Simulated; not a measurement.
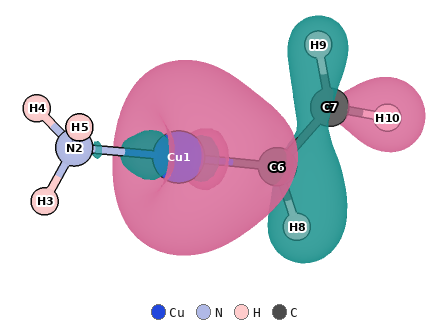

C2H6CuN (Cu(NH3)(vinyl)). The HOMO at ±0.1 Å⁻³ᐟ² (teal and pink are the two phases), seen at a tilt.

Geometry: PBE-D4/def2-SVP.

All numbers below come from an electronic-structure code, RKS PBE0-D4/def2-TZVP.

```yaml
atoms:
  - { symbol: Cu, position_ang: [-0.0821, -0.3052, 0.3967] }
  - { symbol: N, position_ang: [-0.0869, -0.3167, 2.3705] }
  - { symbol: H, position_ang: [-0.3754, -1.2302, 2.7529] }
  - { symbol: H, position_ang: [-0.7331, 0.3846, 2.7635] }
  - { symbol: H, position_ang: [0.8442, -0.1130, 2.7645] }
  - { symbol: C, position_ang: [-0.0831, -0.3072, -1.4741] }
  - { symbol: C, position_ang: [0.2029, 0.7387, -2.2842] }
  - { symbol: H, position_ang: [-0.3425, -1.2504, -2.0040] }
  - { symbol: H, position_ang: [0.4758, 1.7373, -1.8956] }
  - { symbol: H, position_ang: [0.1800, 0.6621, -3.3902] }
```

What is the character of this orbital?

Its weight (Hirshfeld) is mainly on Cu1 (about 60 %) and C6 (about 25 %). Its energy is −5.59 eV.

Timing: the PBE0-D4/def2-TZVP single point behind this (10 atoms in its input) took 2.3 s on 4 threads of Arm Neoverse V1. Command: `dft run in.yaml --threads 4 --pin off --events-out ev --progress --plain --max-ram 3916MiB`. The host was shared, and the program was a development build.
